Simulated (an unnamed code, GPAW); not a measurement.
# CN in line between two Al chains: current against bias, fitted and tested on a withheld row

System: CN in line between two Al chains, 14 Al, 1 C and 1 N in the cell. Cell as run: a = 9.000, b = 9.000, c = 35.867 Å, angles 90.0, 90.0, 90.0°, 16 atoms.

Method: unnamed-code plane waves; relaxation of the junction with the lead ends held; GPAW LCAO, PAW setups; Landauer transmission from Green's functions with principal layers (ASE), zero bias (GPAW 26.7.0). Settings shared by all rows: DZP basis, PBE, grid spacing 0.18 Å, smearing width 0.1 eV, energies (-2, 2, 0.025) eV, broadening 0.0001 eV, 1×1×2 SCF mesh, 12 k-points along the leads, period 9.6 Å, temperature 300 K. The run had no spin polarisation, so a magnetic state, which chains and small molecules with open shells often have, wasn't tested. The currents use the zero-bias T(E) throughout, which holds only while the bias is small against the distance to the nearest feature.

Current through one cell, from the zero-bias transmission. not self-consistent under bias; the bias window is split evenly.

Computed values, one withheld:

| bias (V) | current (μA) |
| --- | --- |
| 0.1 | 5.9 |
| 0.2 | 11.7 |
| 0.5 | 28.8 |
| 1 | ? |
| 1.5 | 91.0 |
| 2 | 125.0 |

Q: Fit the rows given and predict the current at bias = 1 V.

**Law.** With a transmission fixed at zero bias and a window split evenly, the current is odd in the bias: the first term is the conductance and the next ones follow the change of the transmission across the window. In symbols, I = c1 V + c3 V³ + c5 V⁵, with current in μA.

**Fit.** Least squares on 5 rows gives c1 = 57.453, c3 = 1.6359 and c5 = -0.09349.

| bias (V) | computed | fit | computed − fit |
| --- | --- | --- | --- |
| 0.1 | 5.9 | 5.75 | 0.15 |
| 0.2 | 11.7 | 11.50 | 0.20 |
| 0.5 | 28.8 | 28.93 | -0.13 |
| 1.5 | 91.0 | 90.99 | 0.01 |
| 2 | 125.0 | 125.00 | 0.00 |

In this fit the linear term is a conductance of 0.742 G₀ (G₀ = 77.48 μS).

**Prediction.** At bias = 1 V the law predicts 59.00 μA. The computed value is 58.5 μA, 0.50 below the prediction (0.8 % of it). The row lies between fitted rows, so this is an interpolation. The miss is 4 times the rms residual of the fit, 0.13.

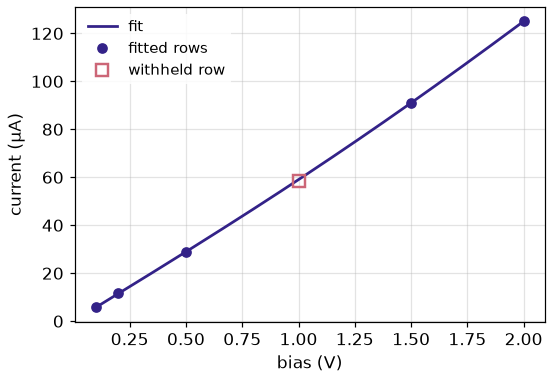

The rows, the fitted law and the withheld row.

The run (GPAW, transmission, PBE, LCAO, Al14CN, 16 atoms, k-mesh 1×1×2, basis dzp, transverse mesh 1×1) took 2.6 min on 1 thread of Intel Xeon Platinum 8375C at 2.90GHz (Ice Lake), shared host.

[Hosts, paths, dates, database ids (printed as entryN), source tags and the programs' standing remarks are cut or masked in the printed files.]
